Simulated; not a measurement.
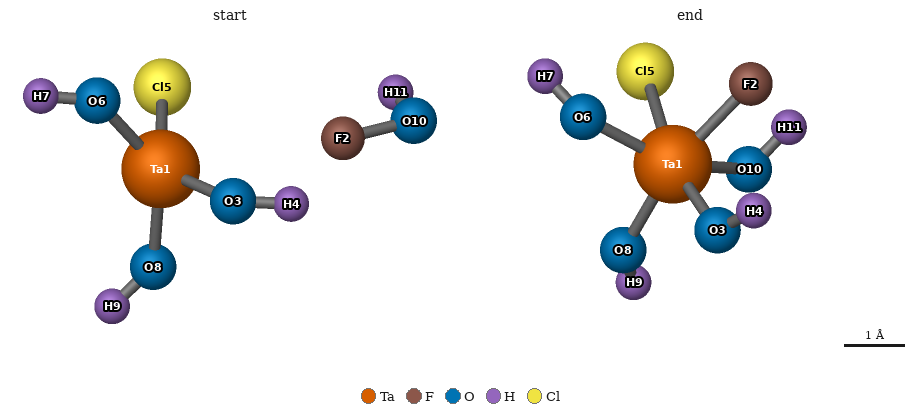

The structure of TaH4O4ClF (multiplicity 2) before (left) and after (right) a relaxation, at one scale.

The picture is a ball-and-stick view, seen from a free direction.

The run was meant to prepare an end point of a later path (reaction) calculation, from a guessed geometry; whether the relaxed structure still is that end point isn't judged here.

Level of theory: UKS PBE/def2-SVP. Set-up: collinear spin; force threshold 0.03 eV/Å; at most 50 steps.

**Describe what moved and what it gained.**

Over 30 accepted moves (31 points after the start) the energy falls by 116.4 kcal/mol. Largest force component: 3.3 eV/Å at the start, 0.028 eV/Å at the end. The line search rejected the trial step at point 15 of the run, counted from 0. The largest move after the best rigid fit is that of O10, 2.36 Å. By element the largest moves are O 2.36 Å, F 1.54 Å, H 1.28 Å, Ta 0.89 Å, Cl 0.48 Å. Near-neighbour distances that change, for instance: Ta1–O10 4.434 → 2.121 Å, Cl5–O10 4.384 → 2.428 Å, Ta1–H11 4.506 → 2.607 Å, F2–O10 1.355 → 2.578 Å. New bonds form, among them: Ta1–F2 (3.13 → 1.94 Å), Ta1–O10 (4.43 → 2.12 Å). Bonds break, among them: F2–O10 (1.36 → 2.58 Å). Among the angles between lasting bonds that change: O6–Ta1–O8 140.3° → 100.4°, O3–Ta1–Cl5 137.6° → 166.9°, Cl5–Ta1–O6 96.9° → 87.6°. Among other motions, groups turn about Ta1–O8 by about 160°. The run took 3.4 min on 4 threads of Arm Neoverse V2, with other jobs on the host, peak memory 0.4 GiB.
